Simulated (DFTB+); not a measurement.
## C$_{2}$H$_{5}$Si$_{2}$: geometry relaxation

- system: C$_{2}$H$_{5}$Si$_{2}$, multiplicity 2
- method: GFN1-xTB, R-SCC, dispersion built in (DFTB+ 25.1)

The geometry comes from this level: GFN2-xTB.

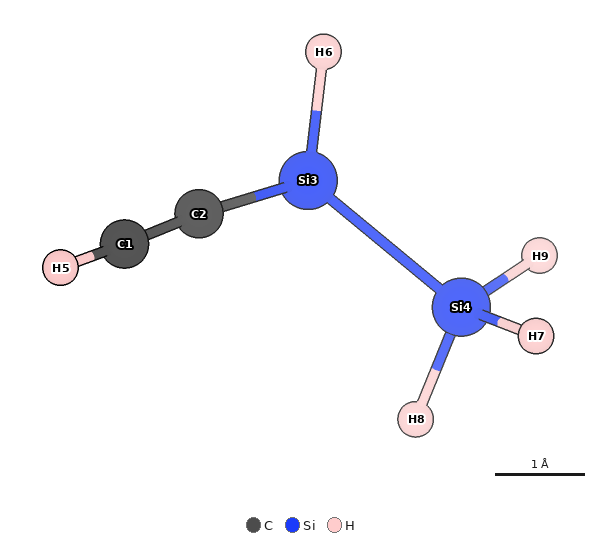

Figure 1. The starting structure (ball-and-stick view, seen at a tilt; atoms are numbered from 1 in the order of the input). Bond lengths as drawn: C–C 1.21 Å, C–H 1.05 Å, C–Si 1.83 Å, H–Si 1.47 Å and Si–Si 2.28 Å.

Input (dftb_in.hsd)
```
Geometry = {
  TypeNames = {
    "C" "Si" "H"
  }
  TypesAndCoordinates [Angstrom] = {
    1 1.358580 -0.351040 -2.439970
    1 1.048660 0.133450 -1.377540
    2 0.625590 0.713220 0.309450
    2 -1.080200 -0.300880 1.423290
    3 1.617240 -0.738200 -3.383240
    3 0.795840 2.172480 0.275780
    3 -2.396740 -0.360510 0.772680
    3 -0.695900 -1.684490 1.729470
    3 -1.273070 0.415980 2.690060
  }
}
Driver = GeometryOptimisation {
  Optimiser = Rational {}
  MaxSteps = 200
  Convergence = {
    GradElem = 0.01
  }
  AppendGeometries = Yes
}
Hamiltonian = xTB {
  Method = "GFN1-xTB"
  SCCTolerance = 1e-08
  Filling = Fermi {
    Temperature [K] = 300
  }
  SpinPolarisation = Colinear {
    UnpairedElectrons = 1
  }
  SpinConstants = {
    ShellResolvedSpin = No
    C = 0.0
    Si = 0.0
    H = 0.0
  }
}
Analysis = {
  PrintForces = Yes
}
Options = {
  WriteResultsTag = Yes
}
ParserOptions = {
  ParserVersion = 14
}
```

Command:
```bash
dftb+ > run.log
```

What the program printed
```
|  DFTB+ development version (commit: a23bfb2)

Reading input file 'dftb_in.hsd'
Parser version: 14

--------------------------------------------------------------------------------

Processed input in HSD format written to 'dftb_pin.hsd'

Starting initialization...
--------------------------------------------------------------------------------
OpenMP threads:              1
Chosen random seed:          517444382
Current stacksize:           unlimited
Mode:                        Geometry optimisation relaxation
Self consistent charges:     Yes
SCC-tolerance:                 0.100000E-07
Max. scc iterations:                    100
Shell resolved Hubbard:      Yes
Spin polarisation:           Yes
Nr. of up electrons:            11.000000
Nr. of down electrons:          10.000000
Periodic boundaries:         No
Electronic solver:           Relatively robust
Mixer:                       Broyden mixer
Mixing parameter:                  0.200000
Nr. of chrg. vec. in memory:            100
Max. SCC-cycles:                        100
Max. nr. of geometry steps:             200
tblite library version:      0.3.0
-> parametrization:          GFN1-xTB
-> repulsion:                Yes
-> dispersion:               Yes
-> halogen bonding:          Yes
-> electrostatics:           Yes
   -> isotropic:             Yes
   -> anisotropic:           No
   -> third-order:           Yes
Electronic temperature:              0.950045E-03 H      0.258520E-01 eV
Initial charges:             Set automatically (system chrg:   0.000E+00)
Included shells:             C:  s, p
                            Si:  s, p, d
                             H:  s, s2
Spin coupling constants:     C   1(s)-1(s):   0.000000E+00
                             C   1(s)-2(p):   0.000000E+00
                             C   2(p)-1(s):   0.000000E+00
                             C   2(p)-2(p):   0.000000E+00
                             Si  1(s)-1(s):   0.000000E+00
                             Si  1(s)-2(p):   0.000000E+00
                             Si  1(s)-3(d):   0.000000E+00
                             Si  2(p)-1(s):   0.000000E+00
                             Si  2(p)-2(p):   0.000000E+00
                             Si  2(p)-3(d):   0.000000E+00
                             Si  3(d)-1(s):   0.000000E+00
                             Si  3(d)-2(p):   0.000000E+00
                             Si  3(d)-3(d):   0.000000E+00
                             H   1(s)-1(s):   0.000000E+00
                             H   1(s)-2(s):   0.000000E+00
                             H   2(s)-1(s):   0.000000E+00
                             H   2(s)-2(s):   0.000000E+00
Extra options:
                             Mulliken analysis
                             Force calculation
Force type                   original

--------------------------------------------------------------------------------

***  Geometry step: 0

 iSCC Total electronic   Diff electronic      SCC error
    1   -0.10658128E+02    0.00000000E+00    0.56590214E+00
    2   -0.10640635E+02   -0.10658128E+02    0.13333321E+00
    3   -0.10665771E+02    0.17492825E-01    0.76266649E-01
    4   -0.10671349E+02   -0.25136224E-01    0.14150347E-01
    5   -0.10671528E+02   -0.55778333E-02    0.52126526E-02
    6   -0.10671558E+02   -0.17916833E-03    0.24334834E-02
    7   -0.10671560E+02   -0.30149679E-04    0.12884698E-02
    8   -0.10671560E+02   -0.13232928E-05    0.43339929E-03
    9   -0.10671560E+02   -0.54652650E-07    0.94172873E-04
   10   -0.10671560E+02   -0.80558342E-07    0.72355277E-04
   11   -0.10671560E+02    0.11500561E-08    0.86612796E-05
   12   -0.10671560E+02   -0.30685481E-08    0.15210366E-04
   13   -0.10671560E+02    0.78028251E-10    0.50307615E-06
   14   -0.10671560E+02   -0.10393109E-09    0.95892667E-07
   15   -0.10671560E+02   -0.10125234E-12    0.51961433E-07
   16   -0.10671560E+02   -0.35527137E-14    0.29798133E-08

Total Energy:                      -10.4839020122 H         -285.2815 eV
Extrapolated to 0K:                -10.4839020122 H         -285.2815 eV
Total Mermin free energy:          -10.4839020122 H         -285.2815 eV
Force related energy:              -10.4839020122 H         -285.2815 eV

total energy  -1.0483902E+01 H       energy change -1.0483902E+01 H
gradient norm  3.4033295E-02 H/a0    max. gradient  2.4361105E-02 H/a0
step length    0.0000000E+00 a0      max. step      0.0000000E+00 a0

--------------------------------------------------------------------------------

***  Geometry step: 1

 iSCC Total electronic   Diff electronic      SCC error
    1   -0.10660472E+02    0.00000000E+00    0.80007774E-02
    2   -0.10660475E+02    0.11087828E-01    0.65265658E-02
    3   -0.10660475E+02   -0.27547967E-05    0.16290774E-02
    4   -0.10660476E+02    0.36004309E-06    0.19846122E-03
    5   -0.10660476E+02   -0.10315663E-05    0.79220837E-04
    6   -0.10660476E+02   -0.78735152E-08    0.15661589E-04
    7   -0.10660476E+02   -0.18242261E-08    0.62517914E-05
    8   -0.10660476E+02   -0.60156324E-10    0.29496035E-05
    9   -0.10660476E+02   -0.17461588E-10    0.64150261E-06
   10   -0.10660476E+02   -0.19060309E-11    0.54400032E-07
   11   -0.10660476E+02   -0.14743762E-12    0.10745674E-07
   12   -0.10660476E+02   -0.35527137E-14    0.48281608E-08

Total Energy:                      -10.4840029927 H         -285.2842 eV
Extrapolated to 0K:                -10.4840029927 H         -285.2842 eV
Total Mermin free energy:          -10.4840029927 H         -285.2842 eV
Force related energy:              -10.4840029927 H         -285.2842 eV

total energy  -1.0484003E+01 H       energy change -1.0098052E-04 H
gradient norm  3.8134809E-02 H/a0    max. gradient  2.6303240E-02 H/a0
step length    3.4033295E-02 a0      max. step      2.4361105E-02 a0

--------------------------------------------------------------------------------

***  Geometry step: 2

 iSCC Total electronic   Diff electronic      SCC error
    1   -0.10664710E+02    0.00000000E+00    0.39401442E-02
    2   -0.10664711E+02   -0.42349068E-02    0.27464142E-02
    3   -0.10664712E+02   -0.94628450E-06    0.80860189E-03
    4   -0.10664712E+02   -0.10365477E-06    0.99195280E-04
    5   -0.10664712E+02   -0.14106538E-06    0.61447284E-04
    6   -0.10664712E+02   -0.87416421E-08    0.16475168E-04
    7   -0.10664712E+02   -0.13182113E-08    0.51577637E-05
    8   -0.10664712E+02   -0.40405013E-10    0.14614910E-05
    9   -0.10664712E+02   -0.27853275E-11    0.27745071E-06
   10   -0.10664712E+02   -0.10729195E-11    0.23613614E-07
   11   -0.10664712E+02   -0.26645353E-13    0.10085335E-07
   12   -0.10664712E+02   -0.53290705E-14    0.23288287E-08

Total Energy:                      -10.4843765393 H         -285.2944 eV
Extrapolated to 0K:                -10.4843765393 H         -285.2944 eV
Total Mermin free energy:          -10.4843765393 H         -285.2944 eV
Force related energy:              -10.4843765393 H         -285.2944 eV

total energy  -1.0484377E+01 H       energy change -3.7354657E-04 H
gradient norm  8.2574404E-03 H/a0    max. gradient  3.1048949E-03 H/a0
step length    1.7280266E-02 a0      max. step      1.1764094E-02 a0

Geometry converged

--------------------------------------------------------------------------------
--------------------------------------------------------------------------------
SCC                                    +       0.03 ( 72.8%)       0.03 ( 70.5%)
--------------------------------------------------------------------------------
Missing                                +       0.01 ( 27.2%)       0.01 ( 29.5%)
Total                                  =       0.04 (100.0%)       0.04 (100.0%)
--------------------------------------------------------------------------------
```

Trajectory as extended XYZ (Å, eV, eV/Å), 3 frames, from step=0 to step=2
```
9
Properties=species:S:1:pos:R:3 step=0 energy=-285.28151
C     1.3586   -0.3510   -2.4400
C     1.0487    0.1335   -1.3775
Si    0.6256    0.7132    0.3095
Si   -1.0802   -0.3009    1.4233
H     1.6172   -0.7382   -3.3832
H     0.7958    2.1725    0.2758
H    -2.3967   -0.3605    0.7727
H    -0.6959   -1.6845    1.7295
H    -1.2731    0.4160    2.6901
9
Properties=species:S:1:pos:R:3 step=1 energy=-285.28425
C     1.3608   -0.3541   -2.4477
C     1.0448    0.1391   -1.3646
Si    0.6283    0.7131    0.3079
Si   -1.0811   -0.2999    1.4225
H     1.6182   -0.7397   -3.3864
H     0.7954    2.1717    0.2752
H    -2.3964   -0.3616    0.7745
H    -0.6970   -1.6832    1.7295
H    -1.2731    0.4145    2.6891
9
Properties=species:S:1:pos:R:3 step=2 energy=-285.29442
C     1.3590   -0.3510   -2.4415
C     1.0455    0.1379   -1.3673
Si    0.6298    0.7133    0.3079
Si   -1.0814   -0.2992    1.4219
H     1.6193   -0.7413   -3.3897
H     0.7951    2.1713    0.2749
H    -2.3963   -0.3623    0.7758
H    -0.6979   -1.6822    1.7295
H    -1.2731    0.4135    2.6885
```

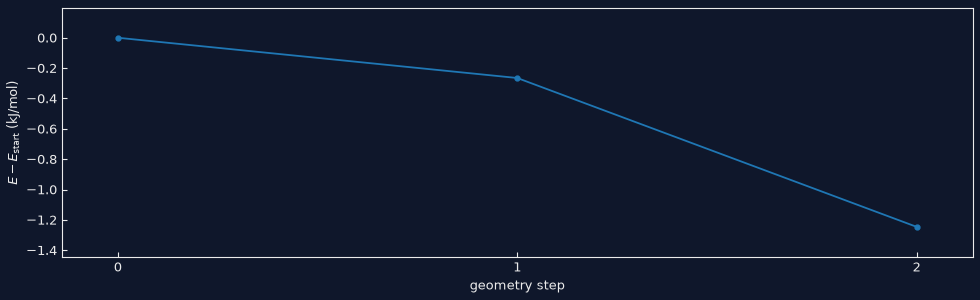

Figure 2. Progress of the relaxation, step by step (steps are counted from 0). After 2 geometry steps the energy has fallen by 1.25 kJ/mol. C2 moves most after the best rigid fit: 0.012 Å. By element the largest moves are C 0.012 Å, H 0.007 Å, Si 0.005 Å. Distances before and after: C2–Si3 1.833 → 1.819 Å, C1–C2 1.208 → 1.221 Å, C1–H5 1.052 → 1.058 Å. (Atoms are counted from 1 in the order of the input.)

Key numbers

```json
{"quantity": "outcome", "value": "converged"}
{"quantity": "total energy", "value": "−10.484377 hartree"}
{"quantity": "basis functions", "value": "36"}
{"quantity": "largest force", "value": "0.198 eV/Å"}
{"quantity": "dipole moment", "value": "0.37 D"}
{"quantity": "hardware", "value": "1 thread of Intel Xeon (Granite Rapids), 32 GiB of memory available, shared host"}
{"quantity": "peak memory", "value": "0.071 GiB"}
```

Remarks

Settings chosen away from the usual ones: gtol. These settings are looser than, or depart from, a standard set-up, so the numbers are not reference values for this system. Further notes kept with the run: no spin polarisation.

The DFTB+ run behind this (9 atoms in its input) needed 0.08 s (wall time) on one thread of Intel Xeon 6975P-C (Granite Rapids). The machine was shared with other jobs, which can slow a run.
